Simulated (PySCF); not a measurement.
# Atomic calculation for Se

System: Se, configuration 1s2 2s2 2p6 3s2 3p6 3d10 4s2 4p3 5s1, multiplicity 5.
Method: unrestricted PW91, dyall-av2z, non-relativistic, point nucleus (PySCF).

## The input
```python
from pyscf import gto, scf, dft, mp, cc
import basis_set_exchange as bse
mol = gto.M(atom="Se 0 0 0", charge=0, spin=4, symmetry="D2h",
            basis=gto.basis.parse(bse.get_basis("dyall-av2z", elements=["Se"], fmt="nwchem")))
mf = dft.UKS(mol, xc="PW91,PW91")
mf.irrep_nelec = {'Ag': (7, 6), 'B1g': (1, 1), 'B2g': (1, 1), 'B3g': (1, 1), 'B1u': (3, 2), 'B2u': (3, 2), 'B3u': (3, 2)}
mf.kernel()
```

The script is an equivalent of what the driver set up; the driver started from orbitals of its own, so the log can be shorter than this script's would be, and it computed the properties (radii, ⟨L²⟩, response) afterwards. It held the occupations shell by shell, which the script's counts by irreducible representation don't always enforce.

## Output (extracts)
```
damping factor = 0
level_shift factor = 0
DIIS = <class 'pyscf.scf.diis.CDIIS'>
diis_start_cycle = 1
diis_space = 10
diis_damp = 0
SCF conv_tol = 1e-09
SCF conv_tol_grad = None
number electrons alpha = 19  beta = 15
XC functionals = PW91,PW91
    J. P. Perdew. In P. Ziesche and H. Eschrig, editors, Proceedings of the 75. WE-Heraeus-Seminar and 21st Annual International Symposium on Electronic Structure of Solids, 11. Berlin, 1991. Akademie Verlag.
    J. P. Perdew, J. A. Chevary, S. H. Vosko, K. A. Jackson, M. R. Pederson, D. J. Singh, and C. Fiolhais.,  Phys. Rev. B 46, 6671 (1992)
    J. P. Perdew, J. A. Chevary, S. H. Vosko, K. A. Jackson, M. R. Pederson, D. J. Singh, and C. Fiolhais.,  Phys. Rev. B 48, 4978 (1993)
    J. P. Perdew. In P. Ziesche and H. Eschrig, editors, Proceedings of the 75. WE-Heraeus-Seminar and 21st Annual International Symposium on Electronic Structure of Solids, 11. Berlin, 1991. Akademie Verlag.
    J. P. Perdew, J. A. Chevary, S. H. Vosko, K. A. Jackson, M. R. Pederson, D. J. Singh, and C. Fiolhais.,  Phys. Rev. B 46, 6671 (1992)
    J. P. Perdew, J. A. Chevary, S. H. Vosko, K. A. Jackson, M. R. Pederson, D. J. Singh, and C. Fiolhais.,  Phys. Rev. B 48, 4978 (1993)
cycle= 1 E= -2401.43948909777  delta_E= -0.0265  |g|= 0.0833  |ddm|= 0.519
cycle= 2 E= -2401.43942445861  delta_E= 6.46e-05  |g|= 0.0998  |ddm|= 0.0353
cycle= 3 E= -2401.44010147406  delta_E= -0.000677  |g|= 0.00401  |ddm|= 0.0256
cycle= 4 E= -2401.44010286835  delta_E= -1.39e-06  |g|= 0.00075  |ddm|= 0.0106
cycle= 5 E= -2401.44010298896  delta_E= -1.21e-07  |g|= 0.000152  |ddm|= 0.00208
cycle= 6 E= -2401.44010299579  delta_E= -6.83e-09  |g|= 1.52e-06  |ddm|= 0.000519
cycle= 7 E= -2401.4401029958  delta_E= -6.37e-12  |g|= 9.68e-08  |ddm|= 9.99e-06
converged SCF energy = -2401.4401029958  <S^2> = 6.0003177  2S+1 = 5.0001271
```

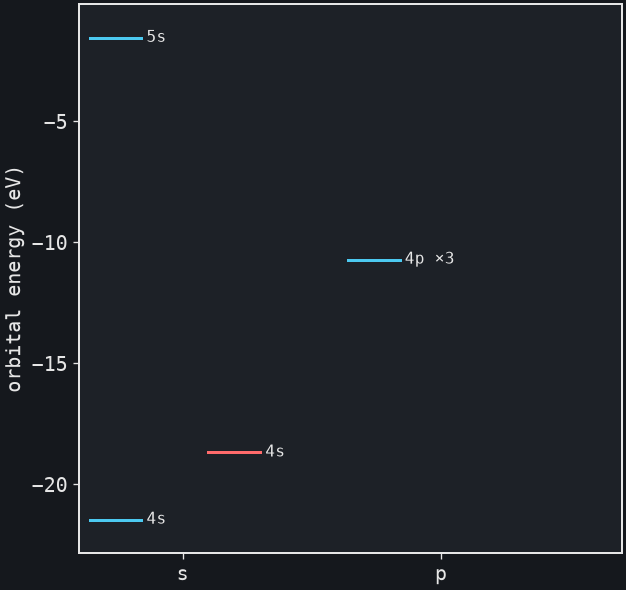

*Orbital energies of the mean field, from the top down to −21.5 eV, by angular momentum, α spin at the left of each column and β at the right; ×n counts the orbitals under one label. Empty levels that the record names by l alone aren't drawn.*

The highest filled orbital is 5s α at −1.55 eV, the lowest empty one p β at −7.97 eV.

## Summary

| quantity | value |
| --- | --- |
| outcome | converged |
| total energy | −2401.4401 hartree |
| kinetic energy | 2400.1273 hartree |
| ⟨S²⟩ | 6.000 |
| SCF iterations | 7 |
| hardware | 1 CPU thread, shared host |
| CPU time | 1.4 s (integrals apart) |

## Notes

This is not the ground configuration of the species.
